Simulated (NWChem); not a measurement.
# Excited-state calculation, with input and output: CN (charge −1)

The run: excited-state calculation of CN, charge −1, SMILES [C-]#N. Method and program: TDHF/def2-TZVPP, RHF (NWChem 7.3.0).

The geometry comes from this level: PBE0-D4/def2-TZVPD.

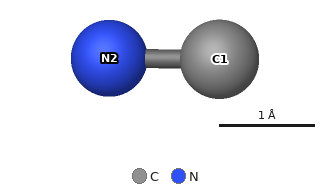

Fig. 1: The structure (ball-and-stick view, seen at a tilt; atoms are numbered from 1 in the order of the input). Bond lengths as drawn: C–N 1.17 Å.

**Outcome**

```csv
quantity,value
outcome,refused by the program
hardware,"1 thread of AMD EPYC (Zen 5), 16 GiB of memory available, shared host"
```

**What went wrong**

Some settings of this run were drawn to be unusual or wrong (keyword set to basis_set (from basis)). The program refused the input: “input_parse: unknown directive basis_set”

**Input**
```
echo
start cn
title "CN tdhf"
memory total 2200 mb
charge -1
geometry units angstroms noautosym nocenter
  zmatrix
    C
    N 1 r2
  variables
    r2 1.169701
  end
end
basis_set "ao basis" spherical
  * library def2-TZVPP
end
dft
  xc hfexch
  mult 1
  maxiter 60
  print low
end
tddft
  rpa
  nroots 2
  notriplet
  cdspectrum
  target 1
  civecs
  grad
    root 1
  end
end
task tddft gradient
```

Launch command:
```bash
nwchem cn.nw > cn.out
```

**What the program printed**
```
============================== echo of input deck ==============================
echo
start cn
title "CN tdhf"
memory total 2200 mb
charge -1
geometry units angstroms noautosym nocenter
  zmatrix
    C
    N 1 r2
  variables
    r2 1.169701
  end
end
basis_set "ao basis" spherical
  * library def2-TZVPP
end
dft
  xc hfexch
  mult 1
  maxiter 60
  print low
end
tddft
  rpa
  nroots 2
  notriplet
  cdspectrum
  target 1
  civecs
  grad
    root 1
  end
end
task tddft gradient
================================================================================

             Northwest Computational Chemistry Package (NWChem) 7.3.0
             --------------------------------------------------------

           Job information
           ---------------

    nwchem branch   = 7.3.0
    use scalapack   = T
    input           = cn.nw
    prefix          = cn.
    data base       = ./cn.db
    status          = startup
    nproc           =        1

           Memory information
           ------------------

    heap     =     72089594 doubles =      550.0 Mbytes
    stack    =     72089599 doubles =      550.0 Mbytes
    global   =    144179200 doubles =     1100.0 Mbytes (distinct from heap & stack)
    total    =    288358393 doubles =     2200.0 Mbytes
    verify   = yes
    hardfail = no

           Directory information
           ---------------------

  0 permanent = .
  0 scratch   = .

                                NWChem Input Module
                                -------------------

                                      CN tdhf
                                      -------

 Scaling coordinates for geometry "geometry" by  1.889725989
 (inverse scale =  0.529177249)

                             Geometry "geometry" -> ""
                             -------------------------

 Output coordinates in angstroms (scale by  1.889725989 to convert to a.u.)

  No.       Tag          Charge          X              Y              Z
 ---- ---------------- ---------- -------------- -------------- --------------
    1 C                    6.0000     0.00000000     0.00000000     0.00000000
    2 N                    7.0000     0.00000000     0.00000000     1.16970100

      Atomic Mass
      -----------

      C                 12.000000
      N                 14.003070

 Effective nuclear repulsion energy (a.u.)      19.0009621758

            Nuclear Dipole moment (a.u.)
            ----------------------------
        X                 Y               Z
 ---------------- ---------------- ----------------
     0.0000000000     0.0000000000    15.4729006500

                                Z-matrix (user)
                                --------

 Units are Angstrom for bonds and degrees for angles

      Type          Name      I     J     K     L     M      Value
      ----------- --------  ----- ----- ----- ----- ----- ----------
    1 Stretch      r2          2     1                       1.16970

            XYZ format geometry
            -------------------
     2
 geometry
 C                     0.00000000     0.00000000     0.00000000
 N                     0.00000000     0.00000000     1.16970100

 ==============================================================================
                                internuclear distances
 ------------------------------------------------------------------------------
       center one      |      center two      | atomic units |  angstroms
 ------------------------------------------------------------------------------
    2 N                |   1 C                |     2.21041  |     1.16970
 ------------------------------------------------------------------------------
                         number of included internuclear distances:          1
 ==============================================================================

 ------------------------------------------------------------------------
 input_parse: unknown directive basis_set                                                                                                                                                                                                                                                                         0
 ------------------------------------------------------------------------
 ------------------------------------------------------------------------
  current input line :
    14: basis_set "ao basis" spherical
 ------------------------------------------------------------------------
 ------------------------------------------------------------------------
 There is an error in the input file
 ------------------------------------------------------------------------

0:input_parse: unknown directive basis_set:Received an Error in Communication
  Errorcode: -1
```

The NWChem run behind this (2 atoms in its input) lasted 0.52 s of wall time on one thread of AMD EPYC 9R45 (Zen 5). The machine was shared, so the time is rough.
